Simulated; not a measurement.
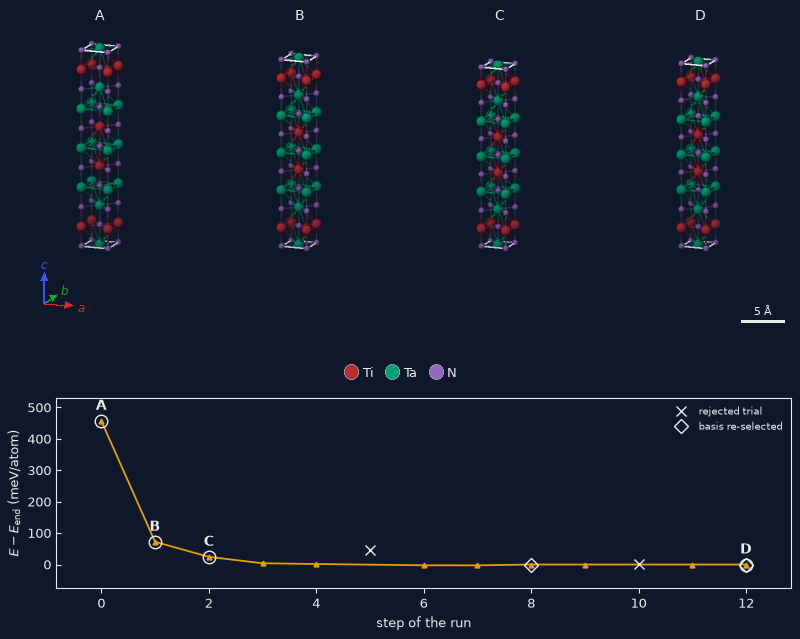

Frames of a relaxation of solid Ta₃Ti₂N₅ (a generated structure, set up in I4/mmm) (coarse preliminary run), marked on the history of the run. Style: ball-and-stick. Shown: the conventional cell (2 times the calculation's cell), slightly off an axis. Lengths and directions refer to the drawn axes.

Method: DFT PBE, scalar-relativistic, plane waves, PAW.

Input file:
```yaml
crystal:
  lattice:
    - [-1.66361636, 1.66361636, 11.76354412]
    - [1.66361636, -1.66361636, 11.76354412]
    - [1.66361636, 1.66361636, -11.76354412]
  atoms:
    - { symbol: Ti, position: [0.9, 0.9, 0.0], spin: 1.0 }
    - { symbol: Ti, position: [0.1, 0.1, 0.0], spin: -1.0 }
    - { symbol: Ta, position: [0.5, 0.5, 0.0] }
    - { symbol: Ta, position: [0.7, 0.7, 0.0] }
    - { symbol: Ta, position: [0.3, 0.3, 0.0] }
    - { symbol: "N", position: [0.8, 0.8, 0.0] }
    - { symbol: "N", position: [0.4, 0.4, 0.0] }
    - { symbol: "N", position: [0.0, 0.0, 0.0] }
    - { symbol: "N", position: [0.6, 0.6, 0.0] }
    - { symbol: "N", position: [0.2, 0.2, 0.0] }
basis:
  ecutwfc: 420
kpoints:
  mp_grid: { grid: [8, 8, 8] }
hamiltonian:
  xc: pbe
scf:
  occupations: { method: gaussian, width: 0.1 }
  lower_state_search: "off"
output:
  forces: true
  stress: true
  eigenvalues: true
  populations: true
magnetization:
  spin_polarized: true
relax:
  adjacent_minimum: "off"
  f_tol: 0.04
  max_steps: 70
  cell: { stress_tol: 0.4 }
```

Launched with:
```bash
dft run input.yaml --threads 4 --pin off --max-ram 8192MiB --backend cpu --events-out ev --progress --plain --runs-dir out
```

Question: Describe the path.

Answer: The largest moves relative to the cell, 0.17 Å, are those of Ta4 and Ta5. Ta4 goes along −c. By element the largest moves are Ta 0.17 Å, N 0.08 Å, Ti 0.03 Å. The drawn cell changes as follows: a = b 3.327 → 3.077 Å (−7.5 %), c 23.527 → 21.913 Å (−6.9 %); the volume changes by −20.4 %. Among the contacts that change: Ti1–Ta5 3.327 → 2.950 Å, Ta4–N9 2.353 → 2.100 Å, Ta3–Ta3 3.327 → 3.077 Å, Ti1–Ti1 3.327 → 3.077 Å. Among the angles between lasting bonds that change: Ta5–N6–Ta5 180.0° → 168.1°, Ti1–N6–Ta5 90.0° → 84.0°, Ta4–N6–Ta5 90.0° → 96.0°. The space group stays I4/mmm (No. 139). After 8 accepted moves (12 points after the start) the energy has fallen by 457 meV per atom. The largest force component goes from 0.4 to 0.025 eV/Å. The pressure goes from −42.89 to 0.04 GPa. The line search rejected the trial steps at points 5, 10 of the run, counted from 0. At 2 points the geometry stayed and the basis and grid were re-selected for the new cell (energy shift of 2.6 meV per atom at most each time). The program noted that the starting moments weren't kept. The run took 7.1 min on 4 threads of Arm Neoverse V1, with other jobs on the host, peak memory 1.1 GiB. Energy changes below include the shifts from bases selected anew. From step 0 to 1: volume −13.9 %, energy −385 meV per atom. From step 1 to 2: Ta atoms move most (0.06 Å), volume −11.7 %, energy −47.9 meV per atom. From step 2 to 12: Ta atoms move most (0.09 Å), volume +4.7 %, energy −24.5 meV per atom.

```tsv
step	E − E(0), meV/atom	largest force component, eV/Å	pressure, GPa	volume, Å³/atom	note
0	0.00	0.4034	-42.89	13.023	
1	-384.94	0.6441	-20.61	11.211	
2	-432.81	0.1791	15.16	9.904	
3	-453.29	0.2448	-1.55	10.412	
4	-455.67	0.2612	-0.68	10.387	
5	-409.62	2.5942	4.22	10.338	rejected
6	-459.77	0.0992	0.12	10.384	
7	-459.95	0.0334	0.16	10.380	
8	-457.30	0.0341	-0.24	10.380	same geometry, new basis
9	-457.35	0.0251	0.04	10.372	
10	-456.90	0.2280	0.07	10.372	rejected
11	-457.35	0.0249	0.04	10.372	
12	-457.33	0.0249	0.04	10.372	same geometry, new basis
```
